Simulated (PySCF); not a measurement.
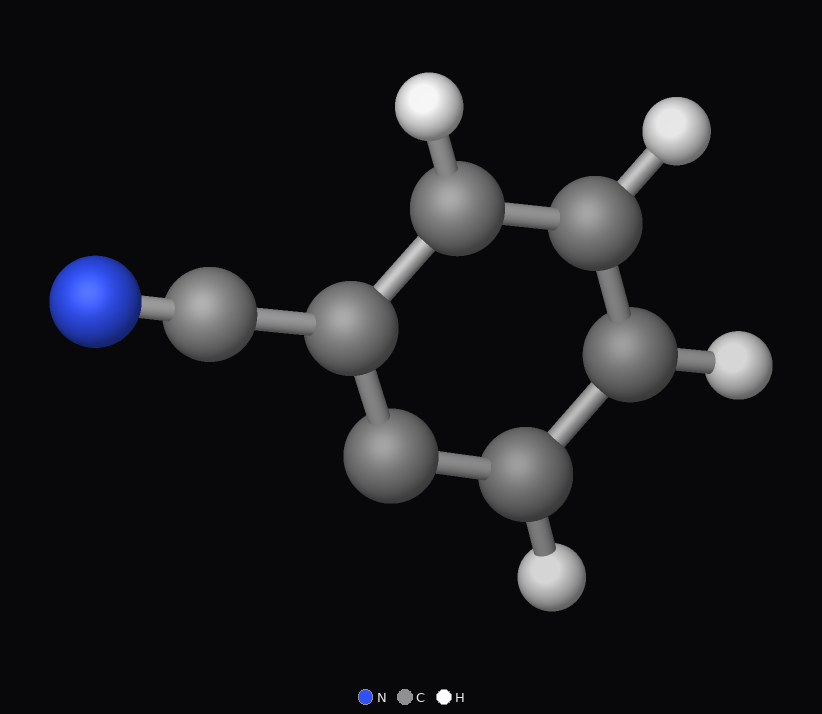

Charge 0, doublet. The computed structure is the end point of a GFN2-xTB optimisation. No frequency run is at hand to confirm it as a minimum. Properties computed with UKS B3LYP, pcH-1 on C H N, non-relativistic (PySCF 2.14.0).

What is the isotropic g value?

Answer. 2.00223.

Estimate the ⟨S²⟩ of the determinant.

Answer. 0.758.

The PySCF run behind this (12 atoms in its input) took 47 s of wall time on one thread of Arm Neoverse V1, with a peak memory of 0.91 GiB. The host was shared with other jobs, which can slow a run.
